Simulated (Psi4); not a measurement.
# Run report: AlHO2, excited-state calculation

System: AlHO2.
Method: TDA (CAM-B3LYP)/def2-TZVP, RKS (Psi4 1.11).

The geometry comes from this level: GFN2-xTB.

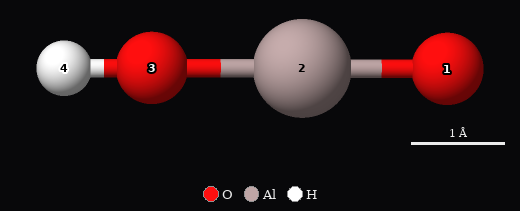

The structure (ball-and-stick view, seen on its broad side; atoms are numbered from 1 in the order of the input). Sticks mark near contacts.

**The input (job.py)**
```python
import psi4

psi4.set_memory(1600000000)
psi4.set_num_threads(1)
psi4.set_output_file('alho2.out', False)

mol = psi4.geometry("""
O     -1.605830    -1.403740    -0.651200
Al    -0.474020    -0.415070    -0.191330
O      0.698750     0.609040     0.285100
H      1.381100     1.209770     0.557430
symmetry c1
""")

psi4.set_options({
    'basis': 'def2-TZVP',
    'puream': True,
    'scf_type': 'pk',
    'dft_radial_points': 99,
    'dft_spherical_points': 590,
    'save_jk': True,
})

from psi4.driver.procrouting.response.scf_response import tdscf_excitations
e, wfn = psi4.energy('cam-b3lyp', molecule=mol, return_wfn=True)
states = tdscf_excitations(wfn, states=2, tda=True)
for k, s in enumerate(states, 1):
    print(f"root {k}: {s['EXCITATION ENERGY'] * 27.211386:.4f} eV  f = {s['OSCILLATOR STRENGTH (LEN)']:.4f}  {s['SYMMETRY']}")
print(f'cam-b3lyp energy: {e:.10f} Eh')
```

Command:
```bash
python job.py
```

**The program's output**
```
Psi4 1.11 release

   => Loading Basis Set <=

    Name: DEF2-TZVP
    Role: ORBITAL
    Keyword: BASIS

         ---------------------------------------------------------
                                   SCF
                              RKS Reference
                        1 Threads,   1525 MiB Core
         ---------------------------------------------------------

  ==> Geometry <==

    Molecular point group: c1
    Full point group: C1

    Geometry (in Angstrom), charge = 0, multiplicity = 1:

       Center              X                  Y                   Z               Mass
    ------------   -----------------  -----------------  -----------------  -----------------
         O           -1.173904399052    -1.025422982101    -0.476867475451    15.994914619570
         AL          -0.042094399052    -0.036752982101    -0.016997475451    26.981538530000
         O            1.130675600948     0.987357017899     0.459432524549    15.994914619570
         H            1.813025600948     1.588087017899     0.731762524549     1.007825032230

  Running in c1 symmetry.

  Rotational constants: A = 415612.28694  B =      0.19069  C =      0.19069 [cm^-1]
  Rotational constants: A = 12459742907.71411  B =   5716.86751  C =   5716.86491 [MHz]
  Nuclear repulsion =   87.552350944766232

  Charge       = 0
  Multiplicity = 1
  Electrons    = 30
  Nalpha       = 15
  Nbeta        = 15

  ==> Algorithm <==

  SCF Algorithm Type is PK.
  DIIS enabled.
  MOM disabled.
  Fractional occupation disabled.
  Guess Type is SAD.
  Energy threshold   = 1.00e-06
  Density threshold  = 1.00e-06
  Integral threshold = 1.00e-12

  ==> Primary Basis <==

  Basis Set: DEF2-TZVP
    Blend: DEF2-TZVP
    Number of shells: 39
    Number of basis functions: 105
    Number of Cartesian functions: 120
    Spherical Harmonics?: true
    Max angular momentum: 3

  ==> DFT Potential <==

   => LibXC <=

    Version 7.1.2

   => Composite Functional: CAM-B3LYP <=

    CAM-B3LYP Hyb-GGA Exchange-Correlation Functional

    Deriv               =              1
    GGA                 =           TRUE
    Meta                =          FALSE

    Exchange Hybrid     =           TRUE
    MP2 Hybrid          =          FALSE

   => Exchange Functionals <=

    0.3500         Becke 88 [omega = 0.3300]
    0.4600   Short-range recipe for B88 functional - erf [omega = 0.3300]

   => Exact (HF) Exchange <=

    0.4600            HF,LR [omega = 0.3300]
    0.1900               HF

   => Correlation Functionals <=

    0.1900   Vosko, Wilk & Nusair (VWN5)
    0.8100   Lee, Yang & Parr

   => LibXC Density Thresholds  <==

    XC_HYB_GGA_XC_CAM_B3LYP:  1.00E-14

   => Molecular Quadrature <=

    Radial Scheme          =       TREUTLER
    Pruning Scheme         =           NONE
    Nuclear Scheme         =       TREUTLER

    Blocking Scheme        =         OCTREE
    BS radius alpha        =              1
    Pruning alpha          =              1
    Radial Points          =             99
    Spherical Points       =            590
    Total Points           =         224548
    Total Blocks           =           1701
    Max Points             =            256
    Max Functions          =            102
    Weights Tolerance      =       1.00E-15

  ==> Integral Setup <==

  Using in-core PK algorithm.
   Calculation information:
      Number of atoms:                   4
      Number of AO shells:              39
      Number of primitives:             73
      Number of atomic orbitals:       120
      Number of basis functions:       105

      Integral cutoff                 1.00e-12
      Number of threads:                 1

  Performing in-core PK
  Using 46462185 doubles for integral storage.
  We computed 264289 shell quartets total.
  Whereas there are 304590 unique shell quartets.

  Computing range-separated integrals for PK
  We computed 264289 wK shell quartets total.
  Whereas there are 304590 wK unique shell quartets.

  ==> DiskJK: Disk-Based J/K Matrices <==

    J tasked:                  Yes
    K tasked:                  Yes
    wK tasked:                 Yes
    Omega:               3.300E-01
    Memory [MiB]:              927
    Schwarz Cutoff:          1E-12

  Cached 33.3% of DFT collocation blocks in 0.163 [GiB].

  Minimum eigenvalue in the overlap matrix is 3.0144784422E-03.
  Reciprocal condition number of the overlap matrix is 5.8569306499E-04.
    Using symmetric orthogonalization.

  ==> Pre-Iterations <==

  SCF Guess: Superposition of Atomic Densities via on-the-fly atomic UHF (no occupation information).

   -------------------------
    Irrep   Nso     Nmo
   -------------------------
     A        105     105
   -------------------------
    Total     105     105
   -------------------------

  ==> Iterations <==

                        Total Energy        Delta E     RMS |[F,P]|

   @RKS iter SAD:  -392.56880396594221   -3.92569e+02   0.00000e+00
   @RKS iter   1:  -393.00583748804803   -4.37034e-01   1.15158e-02 DIIS/ADIIS
   @RKS iter   2:  -390.27260829480269    2.73323e+00   2.30433e-02 DIIS/ADIIS
   @RKS iter   3:  -393.43936145152890   -3.16675e+00   5.08009e-03 DIIS/ADIIS
   @RKS iter   4:  -393.53117574937778   -9.18143e-02   2.35724e-03 DIIS/ADIIS
   @RKS iter   5:  -393.54944894428132   -1.82732e-02   2.56247e-04 DIIS/ADIIS
   @RKS iter   6:  -393.54964379815067   -1.94854e-04   1.10505e-04 DIIS/ADIIS
   @RKS iter   7:  -393.54968881135733   -4.50132e-05   2.83197e-05 DIIS
   @RKS iter   8:  -393.54969212060274   -3.30925e-06   5.87348e-06 DIIS
   @RKS iter   9:  -393.54969229675680   -1.76154e-07   9.22183e-07 DIIS
  Energy and wave function converged.

  ==> Post-Iterations <==

   Electrons on quadrature grid:
      Ntotal   =   29.9999999126 ; deviation = -8.743e-08

    Orbital Energies [Eh]
    ---------------------

    Doubly Occupied:

       1A    -56.106064     2A    -19.233421     3A    -19.122456
       4A     -4.222252     5A     -2.776693     6A     -2.776693
       7A     -2.770046     8A     -1.104348     9A     -0.929381
      10A     -0.658977    11A     -0.453627    12A     -0.453625
      13A     -0.368611    14A     -0.327465    15A     -0.327465

    Virtual:

      16A     -0.043936    17A      0.046672    18A      0.046673
      19A      0.067025    20A      0.145238    21A      0.195376
      22A      0.203330    23A      0.203330    24A      0.253490
      25A      0.253490    26A      0.344748    27A      0.344751
      28A      0.417969    29A      0.456693    30A      0.530484
      31A      0.530527    32A      0.538854    33A      0.622577
      34A      0.659562    35A      0.659564    36A      0.727825
      37A      0.757234    38A      0.757234    39A      0.772361
      40A      0.772361    41A      0.799900    42A      0.799900
      43A      0.826761    44A      0.826762    45A      0.874682
      46A      0.985598    47A      1.060125    48A      1.060177
      49A      1.239207    50A      1.507891    51A      1.578161
      52A      1.578161    53A      1.634029    54A      1.634070
      55A      1.737789    56A      1.825700    57A      1.825700
      58A      1.935561    59A      1.935566    60A      2.042876
      61A      2.181228    62A      2.181231    63A      2.333973
      64A      2.333981    65A      2.642980    66A      2.711942
      67A      2.779206    68A      2.779242    69A      2.935615
      70A      3.020586    71A      3.020611    72A      3.093474
      73A      3.754621    74A      3.805080    75A      4.139571
      76A      5.141543    77A      5.141543    78A      5.165635
      79A      5.165635    80A      5.295569    81A      5.295569
      82A      5.306799    83A      5.306799    84A      5.308991
      85A      5.308994    86A      5.494379    87A      5.494390
      88A      5.538624    89A      6.292178    90A      6.292178
      91A      6.466458    92A      6.466460    93A      6.508805
      94A      6.619376    95A      6.619409    96A      6.831135
      97A      6.831137    98A      6.961655    99A      7.154040
     100A      7.563883   101A      9.220058   102A      9.220069
     103A     10.339455   104A     43.498626   105A     43.796996

    Final Occupation by Irrep:
              A
    DOCC [    15 ]
    NA   [    15 ]
    NB   [    15 ]

  @RKS Final Energy:  -393.54969229675680

   => Energetics <=

    Nuclear Repulsion Energy =             87.5523509447662320
    One-Electron Energy =                -720.1789679614523720
    Two-Electron Energy =                 266.2938817669681839
    DFT Exchange-Correlation Energy =     -27.2169570470388003
    Empirical Dispersion Energy =           0.0000000000000000
    VV10 Nonlocal Energy =                  0.0000000000000000
    Total Energy =                       -393.5496922967568025

Computation Completed

Properties will be evaluated at   0.000000,   0.000000,   0.000000 [a0]

Properties computed using the SCF density matrix

 Multipole Moments:

 ------------------------------------------------------------------------------------
     Multipole            Electronic (a.u.)      Nuclear  (a.u.)        Total (a.u.)
 ------------------------------------------------------------------------------------

 L = 1.  Multiply by 2.5417464519 to convert [e a0] to [Debye]
 Dipole X            :         -0.0542966            1.7384876            1.6841910
 Dipole Y            :         -0.0480048            1.5226856            1.4746808
 Dipole Z            :         -0.0207913            0.7016850            0.6808937
 Magnitude           :                                                    2.3398288

 ------------------------------------------------------------------------------------

	total time  =         16 seconds =       0.27 minutes

******************************************************************************************
**********                               WARNING                                **********
**********       The names of excited state variables changed between 1.5       **********
**********     and 1.6. For a quick solution, remove the symmetry specifier     **********
**********   from the variable name. For full details, see 'Notes on Psivars'   **********
**********                        in the documentation.                         **********
******************************************************************************************

         ---------------------------------------------------------
                         TDSCF excitation energies
         ---------------------------------------------------------

  ==> Options <==

     Residual threshold  : 1.0000e-04
     Initial guess       : denominators
     Reference           : RHF
     Solver type         : TDA (Davidson)

  ==> Requested Excitations <==

      2 singlet states with A symmetry

  ==> Seeking the lowest 2 singlet states with A symmetry

                         Generalized Davidson Solver

  ==> Options <==

    Max number of iterations        = 60
    Eigenvector tolerance           = 1.0000e-04
    Max number of expansion vectors = 400

  => Iterations <=
                           Max[D[value]]     Max[|R|]   # vectors
  DavidsonSolver iter   1:   1.43531e-01  5.25603e-02      8
  DavidsonSolver iter   2:   6.62045e-03  1.67469e-02     10
  DavidsonSolver iter   3:   1.66656e-04  2.59592e-03     12
  DavidsonSolver iter   4:   6.93522e-06  1.02906e-03     14
  DavidsonSolver iter   5:   5.13316e-07  1.71813e-04     16
  DavidsonSolver iter   6:   1.39970e-08  4.17135e-05     18      Converged

******************************************************************************************
**********                               WARNING                                **********
**********  Length-gauge rotatory strengths are **NOT** gauge-origin invariant  **********
******************************************************************************************

                                    Excitation Energy         Total Energy        Oscillator Strength             Rotatory Strength
     #   Sym: GS->ES (Trans)        au              eV              au          au (length)    au (velocity)    au (length)    au (velocity)
    ---- -------------------- --------------- --------------- --------------- --------------- --------------- --------------- ---------------
     1        A->A (1 A)       0.13674         3.72077        -393.41296       0.0368          0.0086         -0.0000         -0.0000
     2        A->A (1 A)       0.13674         3.72078        -393.41296       0.0368          0.0086          0.0000          0.0000

Contributing excitations
Only contributions with abs(coeff) > 1.00e-01 will be printed:

Excited State    1 (1 A):   0.13674 au   333.22 nm f = 0.0368
  Sums of squares: Xssq =  1.000000e+00
     15a  ->  16a     0.984465 (96.917%)
     15a  ->  19a     0.124699 ( 1.555%)

Excited State    2 (1 A):   0.13674 au   333.22 nm f = 0.0368
  Sums of squares: Xssq =  1.000000e+00
     14a  ->  16a    -0.984465 (96.917%)
     14a  ->  19a    -0.124704 ( 1.555%)

******************************************************************************************
**********                               WARNING                                **********
**********       The names of excited state variables changed between 1.5       **********
**********     and 1.6. For a quick solution, remove the symmetry specifier     **********
**********   from the variable name. For full details, see 'Notes on Psivars'   **********
**********                        in the documentation.                         **********
******************************************************************************************
```

**Standard output**
```
root 1: 3.7208 eV  f = 0.0368  A
root 2: 3.7208 eV  f = 0.0368  A
cam-b3lyp energy: -393.5496922968 Eh
```

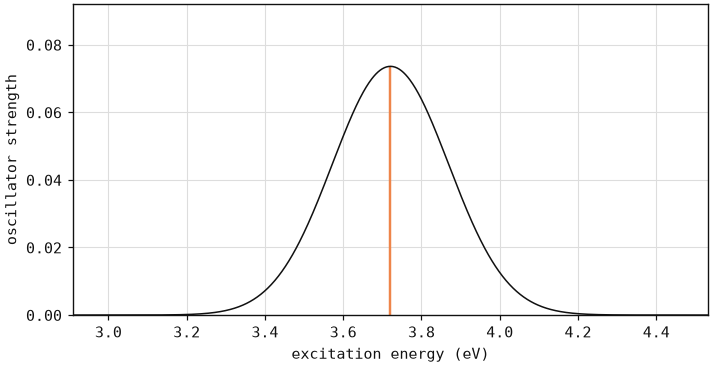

Computed excitations as sticks (degenerate states added up, dark ones marked on the axis), with a Gaussian envelope of 0.35 eV full width at half maximum, scaled to the tallest. Of the 2 states the lowest lies at 3.72 eV (f = 0.037); the strongest line is at 3.72 eV, or 333 nm (f = 0.074, summed over 2 states that lie within 0.004 eV).

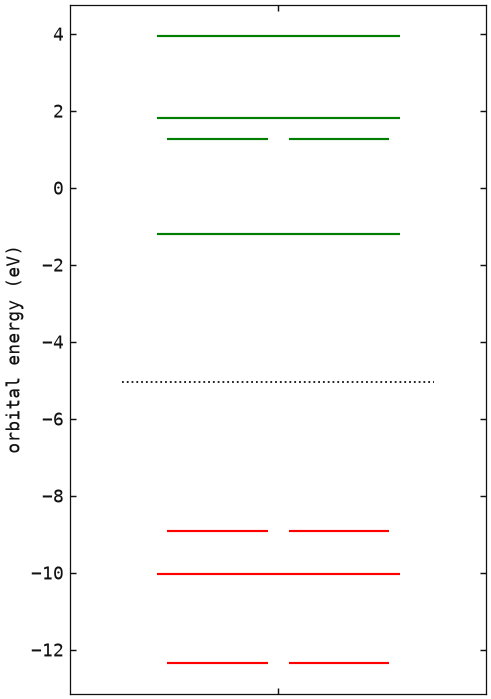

Orbital energies near the frontier; the dotted line parts filled from empty levels, and levels within 0.02 eV of each other stand side by side. Highest filled −8.91 eV, lowest empty −1.20 eV, 7.71 eV apart.

**Key numbers**

| quantity | value |
| --- | --- |
| outcome | converged |
| total energy | −393.549692 hartree |
| basis functions | 105 |
| HOMO | −8.91 eV |
| LUMO | −1.20 eV |
| dipole moment | 5.95 D |
| lowest excitation | 3.72 eV |
| hardware | 1 thread of AMD EPYC (Zen 3), 64 GiB of memory available, shared host |
| wall time | 40 s |
| peak memory | 0.73 GiB |
